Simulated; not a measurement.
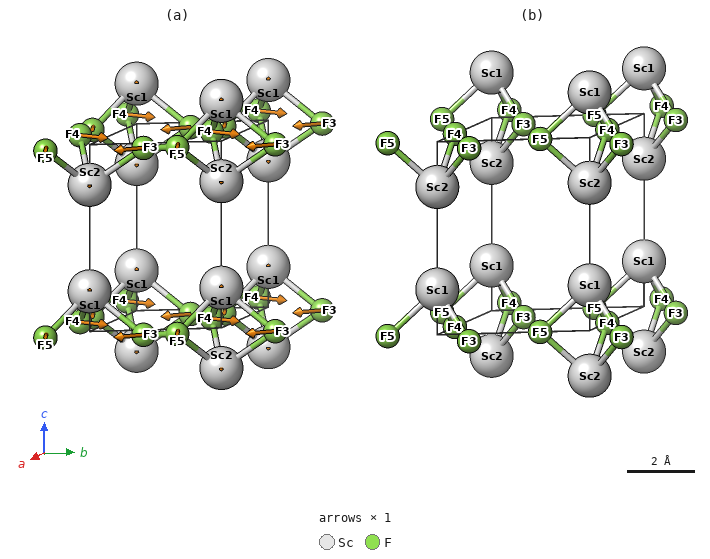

The structure of crystalline Sc$_{2}$F$_{3}$ (built on the random type) (coarse preliminary run) before (left) and after (right) a relaxation, at one scale. The orange arrows give the displacements (the part carried along by the change of the cell is left out), at their true length.

A ball-and-stick model of the cell of the calculation, seen slightly off an axis.

Case: random cell with space group P-6 (No. 174).

These are results of DFT PBE, scalar-relativistic, plane waves, PAW, not measurements.

Input
```yaml
crystal:
  lattice:
    - [4.0157699544, 0.0, 0.0]
    - [-2.0078849772, 3.4777587963, 0.0]
    - [0.0, 0.0, 5.6965381518]
  atoms:
    - { symbol: Sc, position: [0.0, 0.0, 0.214995733] }
    - { symbol: Sc, position: [0.0, 0.0, 0.785004267] }
    - { symbol: F, position: [0.2461985213, 0.4961985213, 0.0] }
    - { symbol: F, position: [0.5038014787, 0.75, 0.0] }
    - { symbol: F, position: [0.25, 0.7538014787, 0.0] }
basis:
  ecutwfc: 420
kpoints:
  mp_grid: { grid: [6, 6, 4] }
hamiltonian:
  xc: pbe
scf:
  occupations: { method: gaussian, width: 0.1 }
  lower_state_search: "off"
output:
  forces: true
  stress: true
  eigenvalues: true
relax:
  adjacent_minimum: "off"
  f_tol: 0.04
  max_steps: 70
  cell: { stress_tol: 0.4 }
```

Launched with:
```bash
dft run input.yaml --threads 1 --pin off --max-ram 2560MiB --backend cpu --events-out ev --progress --plain --runs-dir out
```

Describe what moved and what it gained.

Answer. The energy falls by 13366 meV per atom in 12 accepted moves (15 points after the start). Largest force component: 120 eV/Å at the start, 0.017 eV/Å at the end. Pressure: 156.98 GPa at the start and 0.17 GPa at the end. The SCF was repeated 3 times at an unchanged geometry on a basis and grid sized afresh for the cell, which shifted the energy by 41.2 meV per atom at most. The largest moves relative to the cell, 1.03 Å, are those of F3, F4 and F5. F3 goes along [1 −2 0]. By element the largest moves are F 1.03 Å, Sc 0.11 Å. Cell: a = b 4.016 → 4.644 Å (+15.6 %), c 5.697 → 5.882 Å (+3.3 %). Volume +38.1 %. Among the contacts that change: F3–F4 1.027 → 2.715 Å, Sc1–Sc2 2.449 → 2.753 Å, Sc1–Sc2 (another image) 3.247 → 3.129 Å, Sc1–F3 2.116 → 2.043 Å. Bonds break: F3–F4 (1.03 → 2.72 Å), F3–F5 (1.03 → 2.72 Å), F4–F5 (1.03 → 2.72 Å). Among the angles between lasting bonds that change: Sc1–F3–Sc2 70.7° → 84.7°, F3–Sc1–F4 89.9° → 79.6°. The space group (tolerance 0.01 Å) goes from P-6 (No. 174) to P-62m (No. 189). The run took 94 s on 1 thread of Intel(R) Xeon(R) Platinum 8488C (Sapphire Rapids) (shared host), peak memory 0.41 GiB.

Limits of the set-up: an odd number of electrons was run without spin polarisation, which fails if the electron would localise.
